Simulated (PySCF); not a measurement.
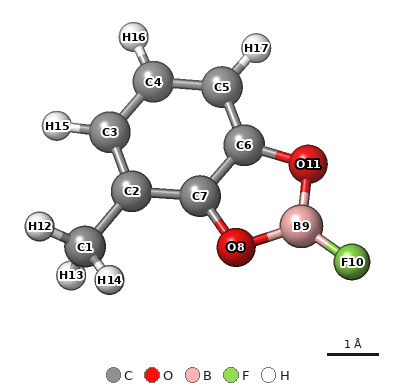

C7H6BFO2, before the relaxation. A ball-and-stick model, seen at a tilt.

The start comes from GFN2-xTB.

Method: PySCF, PBE0-D3(BJ)/def2-SVP geometry optimisation, gas phase.

```xyz
17

C    -1.4415   -1.8760    0.1897
C    -0.8004   -0.5261    0.1350
C    -1.5176    0.6568    0.3006
C    -0.9192    1.9054    0.2250
C     0.4390    2.0511   -0.0205
C     1.1613    0.8874   -0.1798
C     0.5541   -0.3703   -0.1049
O     1.5111   -1.3358   -0.2992
B     2.6747   -0.6379   -0.4859
F     3.8380   -1.2140   -0.7042
O     2.4993    0.7205   -0.4214
H    -2.1783   -1.9203    0.9884
H    -1.9497   -2.0834   -0.7520
H    -0.6866   -2.6413    0.3473
H    -2.5777    0.5908    0.4947
H    -1.5245    2.7883    0.3608
H     0.9108    3.0168   -0.0834
```

Where does the relaxation end?

The largest move after the best rigid fit is that of H13, 0.051 Å. Largest moves by element: H 0.051 Å, F 0.019 Å, C 0.018 Å, O 0.010 Å, B 0.006 Å. Near-neighbour distances that change, for instance: C3–H15 1.080 → 1.093 Å, C2–C3 1.393 → 1.406 Å, C1–H12 1.088 → 1.099 Å, C3–C4 1.387 → 1.396 Å. Over 5 geometry steps the energy falls by 0.81 kcal/mol.

The structure at the end:

```xyz
17

C    -1.4334   -1.8866    0.1891
C    -0.8022   -0.5299    0.1330
C    -1.5246    0.6648    0.2992
C    -0.9204    1.9207    0.2255
C     0.4517    2.0637   -0.0178
C     1.1648    0.8915   -0.1787
C     0.5529   -0.3620   -0.1059
O     1.5015   -1.3339   -0.3020
B     2.6735   -0.6411   -0.4912
F     3.8268   -1.2213   -0.7173
O     2.5025    0.7219   -0.4205
H    -2.1966   -1.9357    0.9790
H    -1.9294   -2.1288   -0.7650
H    -0.6822   -2.6652    0.3779
H    -2.5977    0.6010    0.4964
H    -1.5320    2.8148    0.3643
H     0.9379    3.0381   -0.0760
```

After the run, drawn alike:

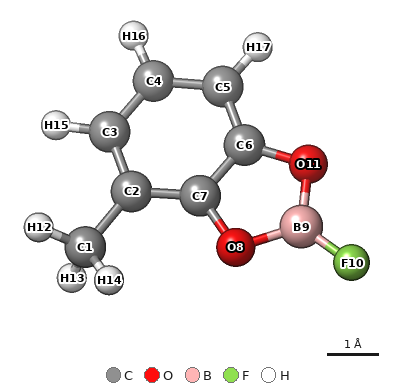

Cost: the PBE0-D3(BJ)/def2-SVP geometry optimisation behind this (17 atoms in its input) took 2.7 min of wall time on one thread (processor not recorded).
